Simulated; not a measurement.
# Si4Au: a trial structure relaxed, part 2 of 2

Aim: relax a trial structure of Si4Au and see where it ends.

DFT PBE, scalar-relativistic, plane waves, PAW. Earlier steps stand in the parts before.

### 4 Final relaxation

The end of the coarse run is made exact in the group found at a tolerance of 0.06 Å and reduced to its primitive cell.

input.yaml reads:

```yaml
crystal:
  lattice:
    - [4.6174991487, 0.0, 0.0]
    - [0.0, 4.6174991487, 0.0]
    - [0.0, 0.0, 4.6174991487]
  atoms:
    - { symbol: Si, position: [0.0, 0.5, 0.5] }
    - { symbol: Si, position: [0.5, 0.0, 0.5] }
    - { symbol: Si, position: [0.5, 0.5, 0.0] }
    - { symbol: Si, position: [0.5, 0.5, 0.5] }
    - { symbol: Au, position: [0.0, 0.0, 0.0] }
basis:
  ecutwfc: 420
kpoints:
  mp_grid: { grid: [8, 8, 8] }
hamiltonian:
  xc: pbe
scf:
  occupations: { method: gaussian, width: 0.1 }
output:
  forces: true
  stress: true
  eigenvalues: true
  write_density: true
  write_potential: true
  elf: true
  volumetric_format: npy
relax:
  adjacent_minimum: "off"
  f_tol: 0.01
  max_steps: 80
  cell: { stress_tol: 0.05 }
```

On the command line:

```
> dft run input.yaml --threads 1 --pin off --max-ram 2048MiB --backend cpu --events-out ev --progress --plain --runs-dir out
```

Standard output:

```text
Warning: RAYON_NUM_THREADS=1 ignored (pool sized by the plan → 1); use --threads N
Engine: dft, x86_64-unknown-linux-gnu
Pseudopotentials: kind: paw
Pseudopotential: Si, paw, valence charge 4, recommended cutoff 420 eV (normal), Si.paw
Pseudopotential: Au, paw, valence charge 19, recommended cutoff 420 eV (normal), Au.paw
Functional definition: PBE
  parameter kappa = 0.804
  parameter beta = 0.06672455060314922
  exchange = pbe_x(kappa = kappa, mu = beta*pi^2/3)
  correlation = pbe_c(beta = beta)
Crystal: 5 atoms, lattice volume = 98.451 Å³
Basis set: ecut = 420 eV, 1935 PW (Γ), exchange–correlation on 64×64×64 points (8 copies of the dense FFT grid, shifted against one another)
Bands: 23, of which v1, the nominal top of the filled ones, is band 18 counted from 1 (17 counted from 0)
Symmetry: 48 space group operations
Space group: Pm-3m (ITA 221), of the structure as read, at distance tolerance 4.6e-5 Å
k-points: 35 of 512
Non-local potential: Si, projectors of the file, l = 0: 2, l = 1: 2, l = 2: 2
Non-local potential: Au, projectors of the file, l = 0: 3, l = 1: 2, l = 2: 2, l = 3: 1
PAW form: soft (Blöchl's): semilocal exchange-correlation on the pseudo side does not see the compensation charge
PAW one-centre angular grid: Si, 110 points (default); XC on 64 Gauss nodes
PAW one-centre angular grid: Au, 590 points (default); XC on 64 Gauss nodes
Initial density: superposition of atomic densities (neutral atoms: chi_scale 0, normalization atom), corrected by the library's trained network
Initial wavefunctions: pseudopotential atomic-orbital guess
Functional: x = pbe(κ = 0.804, μ = 0.2195149727645171), c = pbe(β = 0.06672455060314922)
SCF iter   1: F=—  HF=-15688.357870 eV  |F-HF|=—  |Δ(HF+E_count)|=         —  Δρ=2.69e-3  dr2=9.47e-3  ethr=1.77e-3  ⟨swp⟩=6.5  Hψ=4139  notcnv=0
preconditioner: auto → Kerker (q_TF=auto, 2.296 Å⁻¹)  [metal: Δε(μ)=0.007 eV  Ē_g=6.594 eV  σ=0.100 eV  W_gap=0.04  n_scr=18 (ndim 8)  ℏωp=19.4 eV  f_vac=0.000  D(μ)=2.41/eV (n_scr^D=18)]
SCF iter   2: F=—  HF=-15688.357080 eV  |F-HF|=—  |Δ(HF+E_count)|=   7.90e-4  Δρ=1.03e-3  dr2=7.59e-4  ethr=2.71e-5  ⟨swp⟩=2.2  Hψ=1466  notcnv=0
SCF iter   3: F=—  HF=-15688.357149 eV  |F-HF|=—  |Δ(HF+E_count)|=   6.92e-5  Δρ=6.03e-4  dr2=2.74e-4  ethr=2.17e-6  ⟨swp⟩=1.0  Hψ=778  notcnv=0
SCF iter   4: F=—  HF=-15688.357189 eV  |F-HF|=—  |Δ(HF+E_count)|=   3.94e-5  Δρ=7.32e-5  dr2=6.02e-6  ethr=7.84e-7  ⟨swp⟩=2.1  Hψ=1231  notcnv=0
SCF iter   5: F=—  HF=-15688.357228 eV  |F-HF|=—  |Δ(HF+E_count)|=   3.97e-5  Δρ=2.40e-5  dr2=5.81e-7  ethr=1.72e-8  ⟨swp⟩=2.0  Hψ=1213  notcnv=0
SCF iter   6: F=-15688.357228 eV  HF=-15688.357228 eV  |F-HF|=3.95e-9  |Δ(HF+E_count)|=   6.55e-8  Δρ=3.88e-6  dr2=1.44e-8  ethr=2.86e-10  ⟨swp⟩=10.7  Hψ=5493  notcnv=0
SCF 1 converged in 6 iterations: F = -15688.357228 eV  dr2 = 1.44e-8
relax step   1: F+E_penalty+E_count = -15688.35722812 eV  Δ(F+E_penalty+E_count) = +0.000e0 eV  max|allowed force component| = 1.210e-30 eV/Å  Δτ_max = 0.0000 Å  P = -1.972 GPa  Ω = 98.451 Å³  (6 SCF iters, dr2 threshold 1.00e-7 eV, accepted)
Crystal: 5 atoms, lattice volume = 96.566 Å³
Basis set: ecut = 420 eV, 1863 PW (Γ), exchange–correlation on 64×64×64 points (8 copies of the dense FFT grid, shifted against one another)
Initial density: handed on by an earlier stage of this run
Initial wavefunctions: those handed on with the density
iter 1 solved again at ethr=7.39e-5 eV; its pass at ethr=3.10e-3 eV (dr2=2.59e-2 eV) is discarded
SCF iter   1: F=—  HF=-15688.378719 eV  |F-HF|=—  |Δ(HF+E_count)|=         —  Δρ=2.89e-3  dr2=2.57e-2  ethr=7.39e-5  ⟨swp⟩=1.0  Hψ=4348  notcnv=0
preconditioner: auto → Kerker (q_TF=auto, 2.304 Å⁻¹)  [metal: Δε(μ)=0.072 eV  Ē_g=6.633 eV  σ=0.100 eV  W_gap=0.38  n_scr=18 (ndim 8)  ℏωp=19.6 eV  f_vac=0.000  D(μ)=2.62/eV (n_scr^D=18)]
SCF iter   2: F=—  HF=-15688.374080 eV  |F-HF|=—  |Δ(HF+E_count)|=   4.64e-3  Δρ=1.09e-3  dr2=3.61e-3  ethr=7.35e-5  ⟨swp⟩=1.8  Hψ=980  notcnv=0
SCF iter   3: F=—  HF=-15688.373257 eV  |F-HF|=—  |Δ(HF+E_count)|=   8.23e-4  Δρ=4.16e-4  dr2=5.66e-4  ethr=1.03e-5  ⟨swp⟩=1.8  Hψ=1071  notcnv=0
SCF iter   4: F=—  HF=-15688.373104 eV  |F-HF|=—  |Δ(HF+E_count)|=   1.53e-4  Δρ=9.55e-5  dr2=1.19e-5  ethr=1.62e-6  ⟨swp⟩=2.1  Hψ=1214  notcnv=0
SCF iter   5: F=—  HF=-15688.373143 eV  |F-HF|=—  |Δ(HF+E_count)|=   3.85e-5  Δρ=2.33e-5  dr2=5.65e-7  ethr=3.39e-8  ⟨swp⟩=2.6  Hψ=1355  notcnv=0
SCF iter   6: F=-15688.373143 eV  HF=-15688.373143 eV  |F-HF|=6.83e-9  |Δ(HF+E_count)|=   8.81e-8  Δρ=3.86e-6  dr2=1.64e-8  ethr=1.43e-9  ⟨swp⟩=9.7  Hψ=5528  notcnv=0
SCF 2 converged in 6 iterations: F = -15688.373143 eV  dr2 = 1.64e-8
relax step   2: F+E_penalty+E_count = -15688.37314270 eV  Δ(F+E_penalty+E_count) = -1.591e-2 eV  max|allowed force component| = 5.588e-31 eV/Å  Δτ_max = 0.0000 Å  P = -0.654 GPa  Ω = 96.566 Å³  energy of the carried Pulay correction = +3.238e-4 eV  (6 SCF iters, dr2 threshold 5.00e-7 eV, accepted)
Crystal: 5 atoms, lattice volume = 95.658 Å³
iter 1 solved again at ethr=1.50e-5 eV; its pass at ethr=3.10e-3 eV (dr2=5.26e-3 eV) is discarded
SCF iter   1: F=—  HF=-15688.376432 eV  |F-HF|=—  |Δ(HF+E_count)|=         —  Δρ=1.41e-3  dr2=6.09e-3  ethr=1.50e-5  ⟨swp⟩=1.4  Hψ=3769  notcnv=0
preconditioner: auto → Kerker (q_TF=auto, 2.307 Å⁻¹)  [metal: Δε(μ)=0.067 eV  Ē_g=6.694 eV  σ=0.100 eV  W_gap=0.34  n_scr=18 (ndim 8)  ℏωp=19.7 eV  f_vac=0.000  D(μ)=2.59/eV (n_scr^D=18)]
SCF iter   2: F=—  HF=-15688.375327 eV  |F-HF|=—  |Δ(HF+E_count)|=   1.11e-3  Δρ=5.52e-4  dr2=9.52e-4  ethr=1.50e-5  ⟨swp⟩=1.9  Hψ=1006  notcnv=0
SCF iter   3: F=—  HF=-15688.375102 eV  |F-HF|=—  |Δ(HF+E_count)|=   2.25e-4  Δρ=2.03e-4  dr2=1.34e-4  ethr=2.72e-6  ⟨swp⟩=1.8  Hψ=1044  notcnv=0
SCF iter   4: F=—  HF=-15688.375067 eV  |F-HF|=—  |Δ(HF+E_count)|=   3.49e-5  Δρ=4.80e-5  dr2=2.86e-6  ethr=3.82e-7  ⟨swp⟩=2.0  Hψ=1207  notcnv=0
SCF iter   5: F=-15688.375066 eV  HF=-15688.375066 eV  |F-HF|=2.28e-8  |Δ(HF+E_count)|=   4.05e-7  Δρ=1.19e-5  dr2=1.64e-7  ethr=1.43e-9  ⟨swp⟩=10.5  Hψ=5881  notcnv=0
SCF 3 converged in 5 iterations: F = -15688.375066 eV  dr2 = 1.64e-7
relax step   3: F+E_penalty+E_count = -15688.37506638 eV  Δ(F+E_penalty+E_count) = -1.924e-3 eV  max|allowed force component| = 1.315e-30 eV/Å  Δτ_max = 0.0000 Å  P = +0.036 GPa  Ω = 95.658 Å³  energy of the carried Pulay correction = +4.821e-4 eV  (5 SCF iters, dr2 threshold 5.00e-7 eV, accepted)
Initial wavefunctions: pseudopotential atomic-orbital guess (no wavefunctions were taken with the density)
iter 1 solved again at ethr=6.87e-7 eV; its pass at ethr=3.10e-3 eV (dr2=2.40e-4 eV) is discarded
SCF iter   1: F=—  HF=-15688.374622 eV  |F-HF|=—  |Δ(HF+E_count)|=         —  Δρ=3.69e-5  dr2=3.22e-7  ethr=6.87e-7  ⟨swp⟩=3.1  Hψ=6009  notcnv=0
eigensolver tolerance schedule: the retry pair's looser diagonalisation over-reported the residual by 745.75 of it (diagonalisation noise at 0.20 of the residual, at the tolerance the schedule requests for it); recorded, not acted on — ethr = c·dr2/N_el stays at c = 1.0e-1
preconditioner: auto → Kerker (q_TF=auto, 2.307 Å⁻¹)  [metal: Δε(μ)=0.025 eV  Ē_g=6.711 eV  σ=0.100 eV  W_gap=0.14  n_scr=18 (ndim 8)  ℏωp=19.7 eV  f_vac=0.000  D(μ)=2.54/eV (n_scr^D=18)]
SCF iter   2: F=—  HF=-15688.374634 eV  |F-HF|=—  |Δ(HF+E_count)|=   1.18e-5  Δρ=1.94e-5  dr2=1.20e-7  ethr=9.20e-10  ⟨swp⟩=2.1  Hψ=1299  notcnv=0
SCF iter   3: F=—  HF=-15688.374634 eV  |F-HF|=—  |Δ(HF+E_count)|=   1.05e-7  Δρ=3.91e-6  dr2=1.57e-8  ethr=3.44e-10  ⟨swp⟩=2.6  Hψ=1383  notcnv=0
SCF iter   4: F=—  HF=-15688.374634 eV  |F-HF|=—  |Δ(HF+E_count)|=   1.37e-9  Δρ=1.66e-6  dr2=2.97e-9  ethr=4.49e-11  ⟨swp⟩=2.8  Hψ=1372  notcnv=0
SCF iter   5: F=—  HF=-15688.374634 eV  |F-HF|=—  |Δ(HF+E_count)|=  5.71e-10  Δρ=5.85e-7  dr2=3.89e-10  ethr=8.47e-12  ⟨swp⟩=2.2  Hψ=1375  notcnv=0
SCF iter   6: F=-15688.374634 eV  HF=-15688.374634 eV  |F-HF|=1.64e-11  |Δ(HF+E_count)|=  2.55e-11  Δρ=1.59e-7  dr2=3.06e-11  ethr=1.00e-12  ⟨swp⟩=4.6  Hψ=3954  notcnv=0
SCF 4 converged in 6 iterations: F = -15688.374634 eV  dr2 = 3.06e-11
relax step   4: F+E_penalty+E_count = -15688.37463403 eV  Δ(F+E_penalty+E_count) = +4.323e-4 eV  max|allowed force component| = 1.473e-30 eV/Å  Δτ_max = 0.0000 Å  P = +0.032 GPa  Ω = 95.658 Å³  stress off target by 3.23e-2 GPa  SCF on the basis re-selected at this cell (its energy is not comparable with the rows above)  (6 SCF iters)
basis re-selected at this cell: Δ(F+E_penalty+E_count) = +4.323e-4 eV, ΔP = -0.004 GPa vs the last step (what re-selecting the basis moved, of the pressure what is left beyond the Pulay correction that the steps carried, after the strain that the cell walked since its last selection, with what the two solves' SCF thresholds leave and, on support functions, any second-order correction that the steps lacked; it is no measure of the basis error at this ecutwfc). This SCF's stress stands 3.23e-2 GPa from its target on what of the cell is left free (relax.cell.stress_tol is 5.00e-2 GPa) and its largest allowed force component is 1.47e-30 eV/Å (relax.f_tol is 1.00e-2 eV/Å): within both
SCF converged after 6 iterations
Free energy (F): -15688.374634 eV
Harris-Foulkes:  -15688.374634 eV  (|F-HF|=1.64e-11)
Internal energy: -15688.361938 eV  (E = F + TS)
E sigma→0 (E₀):  -15688.368286 eV
Entropy (-TS):   -0.012696 eV (-2.539 meV/atom)
Fermi energy:    9.091814 eV
--- Per-component energies (eV) ---
  E_band       = -354.980477
  E_kinetic    = 761.297827
  E_local      = -3163.178584  (includes V_loc(G=0)·N_el)
  E_nonlocal   = 178.329581
  E_hartree    = 1349.103914
  E_xc         = -447.505409
  E_vxc        = -460.086272  (∫ρ·V_xc dr)
  E_paw        = -11755.460757  (= ΣΔE_a)
  E_vpaw       = -369.552637  (= ΣTr[D̂ρ^β])
  E_aug_tail   = 0.001496  (compensation charges beyond the density's cutoff)
  E_ewald      = -2610.950007
  E_smearing   = -0.012696  (= −TS)
  E_closure    = -0.000000  (closes the sum)
  Σ components = -15688.374634   (vs F -15688.374634, Δ=0.00e0)
--- Forces (eV/Å), atoms counted from 1 ---
  atom   1  Si    -0.00000000    -0.00000000    -0.00000000
  atom   2  Si    -0.00000000    -0.00000000    -0.00000000
  atom   3  Si     0.00000000    -0.00000000    -0.00000000
  atom   4  Si     0.00000000    -0.00000000     0.00000000
  atom   5  Au    -0.00000000     0.00000000    -0.00000000
  max |Σ_I F_I| component: 4.73e-30 eV/Å
--- Stress (GPa, compression-positive) ---
        0.032288       0.000000       0.000000
        0.000000       0.032288       0.000000
        0.000000       0.000000       0.032288
  P = ⅓ Tr σ = 0.0323 GPa (0.323 kbar)
--- Band table (eV; the first three rows and the last of 35) ---
  k-point 0: bands = ["-95.9615", "-47.3867", "-47.3867", "-47.3867", "-3.6743", "3.0092", "3.0092", "3.6053", "3.6053", "3.6053", "4.9865", "5.5321", "5.5321", "5.5321", "6.0365", "6.0365", "10.5984", "10.5984", "10.5984", "10.7771", "10.7771", "10.7771", "12.3102"]
  k-point 1: bands = ["-95.9615", "-47.3867", "-47.3867", "-47.3867", "-3.5932", "2.0637", "3.0738", "3.6249", "3.6249", "4.0827", "5.5378", "5.5607", "5.5607", "5.5624", "5.9167", "6.2425", "9.8280", "10.0212", "10.0212", "10.6822", "10.8398", "10.8398", "13.0408"]
  k-point 2: bands = ["-95.9615", "-47.3868", "-47.3867", "-47.3867", "-3.3678", "0.9279", "3.2534", "3.6702", "3.6702", "4.5278", "5.5517", "5.6053", "5.6591", "5.6591", "5.8682", "7.4397", "8.7956", "9.0377", "9.0377", "10.4991", "11.1619", "11.1619", "13.0723"]
  k-point 34: bands = ["-95.9615", "-47.3868", "-47.3868", "-47.3868", "-1.2270", "0.5327", "0.5327", "0.5327", "5.2896", "5.2896", "5.2896", "5.7747", "5.7747", "5.9502", "5.9502", "5.9502", "6.7115", "10.7406", "10.7406", "13.1202", "13.1202", "13.1202", "13.8103"]
--- Relaxed structure (3 steps of the walk, 3 accepted, 1 SCFs on fresh bases) ---
  F+E_penalty+E_count = -15688.37463403 eV   max|allowed force component| = 1.473e-30 eV/Å   (the final SCF, on the basis selected at the relaxed cell)
  cell:  # Å, volume = 95.6581 Å³
    - [4.573414647783647, 5.617295671129437e-35, -1.2839532962581572e-34]
    - [3.1296361596292583e-34, 4.573414647783647, 0.0]
    - [0.0, 0.0, 4.573414647783647]
  atoms:
    - { symbol: Si, position: [2.2244998947011797e-35, 0.49999999999999994, 0.49999999999999994] }
    - { symbol: Si, position: [0.49999999999999994, 1.1122499473505273e-35, 0.49999999999999994] }
    - { symbol: Si, position: [0.49999999999999994, 0.49999999999999994, 2.433046759829255e-35] }
    - { symbol: Si, position: [0.49999999999999994, 0.49999999999999994, 0.49999999999999994] }
    - { symbol: Au, position: [2.2244998947009828e-35, 4.1709373025665255e-36, -1.7378905427351816e-35] }
```

Run time: 11 s. Hardware: 1 thread of Intel Xeon 6975P-C (Granite Rapids), shared host; peak memory 0.43 GiB.

Step by step:

```csv
step,E - E(step 1) (eV/cell),largest force component (eV/Å),pressure (GPa),volume (Å³)
1,0.0000,0.0000,-1.97,98.45
2,-0.0159,0.0000,-0.65,96.57
3,-0.0178,0.0000,0.04,95.66
4,-0.0174,0.0000,0.03,95.66
```

Step 1 is the start. Step 4 repeats the geometry before it on a plane-wave basis chosen anew for that cell, so its energy need not be comparable with the rows above.

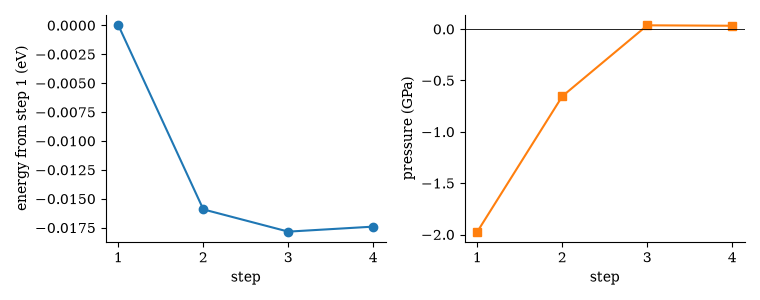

Energy and pressure along the relaxation.

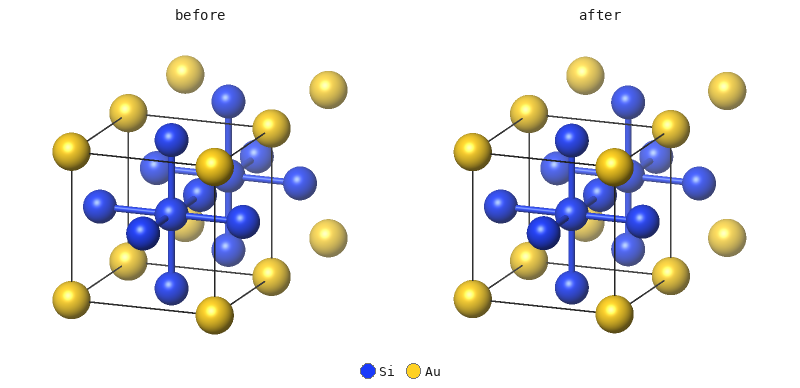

Before and after, at one scale. The change is too small to see at this scale.

|  | before | after | change |
| --- | --- | --- | --- |
| a (Å) | 4.617 | 4.573 | -1.0 % |
| b (Å) | 4.617 | 4.573 | -1.0 % |
| c (Å) | 4.617 | 4.573 | -1.0 % |
| volume (Å³/atom) | 19.69 | 19.13 | -2.8 % |
| shortest distance (Å) | 2.309 | 2.287 | -1.0 % |
| space group (0.01 Å) | Pm-3m | Pm-3m | same |

Forces and stress were held to the start's 48 operations: a distortion of lower symmetry was not tested.

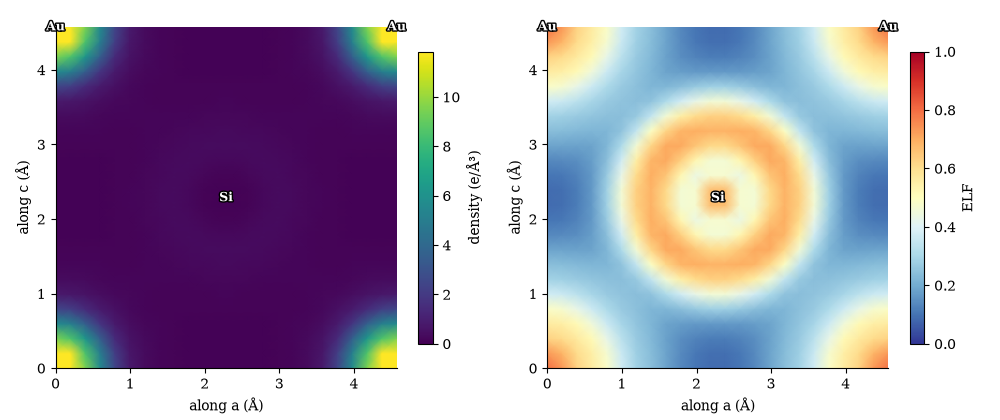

Density (left) and ELF (right) in a lattice plane of the grid's cell (edges 4.57 and 4.57 Å, at 0.000 of the third edge), which holds Si and Au. Only atoms in the plane are labelled; the density scale stops at 11.84 e/Å³. Both are smooth fields of the valence electrons: close to the nuclei they are not physical.

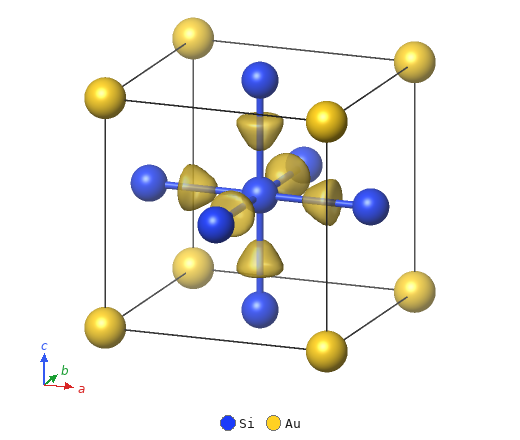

Surface of ELF = 0.83, drawn in one cell.

Outside the cores ELF peaks at 0.89 on the Si–Si line, 1.0 Å from Si.

### 5 Changed: xc r2scan, hubbard.sites [{species: Au, l: d, u_eff: 1.0}], hubbard.double_counting fll, mixing.algorithm anderson, mixing.beta 0.7

input.yaml reads:

```yaml
crystal:
  lattice:
    - [4.5734146478, 0.0, 0.0]
    - [0.0, 4.5734146478, 0.0]
    - [0.0, 0.0, 4.5734146478]
  atoms:
    - { symbol: Si, position: [0.0, 0.5, 0.5] }
    - { symbol: Si, position: [0.5, 0.0, 0.5] }
    - { symbol: Si, position: [0.5, 0.5, 0.0] }
    - { symbol: Si, position: [0.5, 0.5, 0.5] }
    - { symbol: Au, position: [0.0, 0.0, 0.0] }
basis:
  ecutwfc: 420
kpoints:
  mp_grid: { grid: [8, 8, 8] }
hamiltonian:
  xc: r2scan
  hubbard: { sites: [{ species: Au, l: d, u_eff: 1.0 }], double_counting: fll }
scf:
  occupations: { method: gaussian, width: 0.1 }
  mixing: { algorithm: anderson, beta: 0.7 }
output:
  forces: true
  eigenvalues: true
  stress: true
```

On the command line:

```
> dft run input.yaml --threads 1 --pin off --max-ram 2048MiB --backend cpu --events-out ev --progress --plain --runs-dir out
```

Standard output (excerpt; [...] marks lines left out):

```text
Warning: basis.ecutwfc = 420 eV is below the records' recommended 500 eV, and the density's cutoff is lower with it unless basis.ecutrho_ratio is high enough to keep the records' density cutoff: compare with a run at a higher cutoff
Warning: RAYON_NUM_THREADS=1 ignored (pool sized by the plan → 1); use --threads N
Si: projections on atomic orbitals take those of the free atom [Ne] 3s2 3p2, of charge +0.00 (hamiltonian.pseudopotentials.projection_atoms); the dataset's partial waves leave at most 6.1e-8 of an orbital's norm unspanned inside its sphere
Au: projections on atomic orbitals take those of the free atom [Kr 4d10 4f14] 5s2 5p6 5d10 6s1, of charge +0.00 (hamiltonian.pseudopotentials.projection_atoms); the dataset's partial waves leave at most 9.9e-5 of an orbital's norm unspanned inside its sphere
[...]
Pseudopotentials: kind: paw
Pseudopotential: Si, paw, valence charge 4, recommended cutoff 500 eV (meta_gga), Si.paw
Pseudopotential: Au, paw, valence charge 19, recommended cutoff 500 eV (meta_gga), Au.paw
[...]
SCF converged after 10 iterations
Stability not checked: this state was not tested for a lower state beside it, because the mixer in use, unlike msr1, does not test its closes by its own steps (another_mixer; see scf.mixing.algorithm and scf.lower_state_search)
Free energy (F): -15714.526840 eV
[...]
E sigma→0 (E₀):  -15714.519326 eV
Entropy (-TS):   -0.015028 eV (-3.006 meV/atom)
Fermi energy:    9.081787 eV
[...]
--- Forces (eV/Å), atoms counted from 1 ---
  atom   1  Si     0.00000000     0.00000000     0.00000000
  atom   2  Si    -0.00000000     0.00000000     0.00000000
  atom   3  Si    -0.00000000    -0.00000000    -0.00000000
  atom   4  Si     0.00000000     0.00000000    -0.00000000
  atom   5  Au    -0.00000000     0.00000000     0.00000000
[...]
--- Stress (GPa, compression-positive) ---
       -0.535640      -0.000000       0.000000
       -0.000000      -0.535640       0.000000
        0.000000       0.000000      -0.535640
  P = ⅓ Tr σ = -0.5356 GPa (-5.356 kbar)
--- Band table (eV; the first three rows and the last of 35) ---
[... band rows left out ...]
[...]
Occupation matrices written to <dir>
```

Run time: 6 s. Hardware: 1 thread of Intel Xeon 6975P-C (Granite Rapids), shared host; peak memory 0.6 GiB.

```tsv
run	ending	energy change	pressure (GPa)	gap (eV)	force (eV/Å)	cycles	time
step 4	converged	-	0.0	0.00	0.00	-	11 s
variant	converged	not comparable	-0.5	0.00	0.00	10	6 s
```

A change of functional puts the total energy on another scale; the pressure goes from 0.0 to -0.5 GPa. The Hubbard U changed too. The cutoff is under what these potentials recommend, as the log warns, so basis error is mixed in.

### 6 What came out

This closing draws on all 2 parts. Changes of volume or cell count from the first structure of part 1.

```
                              quantity                                                                      value
symmetry at the end (tolerance 0.05 Å)                                                space group Pm-3m (No. 221)
                     conventional cell  a = 4.573 Å, b = 4.573 Å, c = 4.573 Å, α = 90.00°, β = 90.00°, γ = 90.00°
                                volume                                                              19.13 Å³/atom
              energy over the elements                                                              +0.84 eV/atom
                       gap on the mesh                                                               none (metal)
```

The space group Pm-3m (No. 221) is kept, and the volume per atom grows by 66.8 % from the first guess. The formation energy is positive, so the separate elements lie lower. No finished test with a distortion of lower symmetry is shown, so the end may be a saddle point. Spin-orbit coupling is left out for Au.
